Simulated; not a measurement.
# A thicker film of KCl (001) from two thinner ones

In a field along its normal an insulating film takes a dipole p. Written as a length, p/(ε₀AE), it should grow by 1 − 1/ε for each ångström added.

Set-up. Plane waves with PAW datasets (the program's set soft_2), LDA; rocksalt films relaxed at a bulk in-plane lattice constant near the measured one, then held in weak fields of both signs with a dipole correction (A is the cell's area, E the outer field).

| run | distance between the outer atoms (Å) | p/(ε₀AE) (Å) |
| --- | --- | --- |
| 3 units | 6.021 | 5.559 |
| 5 units | 12.051 | 9.132 |
| 8 units | 21.096 | ? |

Q: Estimate the withheld value from the rows shown.

Two rows fix a line: slope = (9.132 − 5.559) / (12.051 − 6.021) = 0.5925, intercept 1.9917. That slope means ε = 1/(1 − 0.5925) = 2.45. At 21.096 it gives 0.5925 × 21.096 + 1.9917 = 14.491 Å, beyond the rows fitted. Rounding of the rows alone allows about ±0.003 Å there; two rows can't show whether the line holds.

The run itself gives 14.492 Å: a miss of +0.001 Å, or 0.0 % of the value. The length is met to within 1 %, though ε is more sensitive than the length: the two thickest films give ε = 2.45.

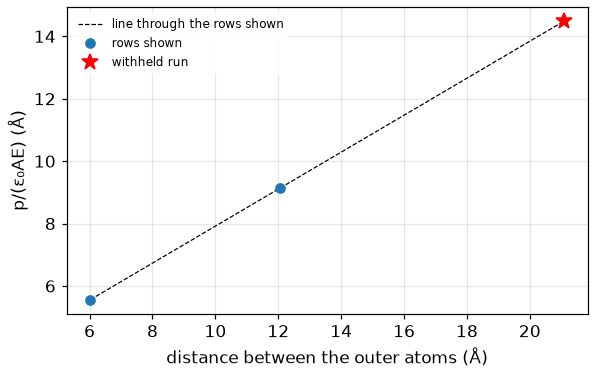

The fit and the withheld run.

Caveats: This is the electronic response alone. A unit is one step of the cut along the normal (a plane, a pair of planes or a cell), and the layers relax along it, away from their bulk spacing where the functional's lattice constant differs from the one held.

Wall times in the study that this comes from, which may hold more runs than are used here (LDA, KCl, k-mesh 6×6×1, cutoff 420 eV), all on 4 threads of Arm Neoverse V1, shared host:

| run | atoms | runs | wall time |
| --- | --- | --- | --- |
| relaxation of atoms | 6 | 3 | 7.8 to 12 s each |
| SCF | 6 | 3 | 4 to 4.9 s each |
| relaxation of atoms | 10 | 3 | 17 to 28 s each |
| SCF | 10 | 3 | 9.2 to 10 s each |
| relaxation of atoms | 16 | 3 | 48 to 83 s each |
| SCF and DOS | 16 | 1 | 23 s |
| SCF | 16 | 2 | 25 to 26 s each |
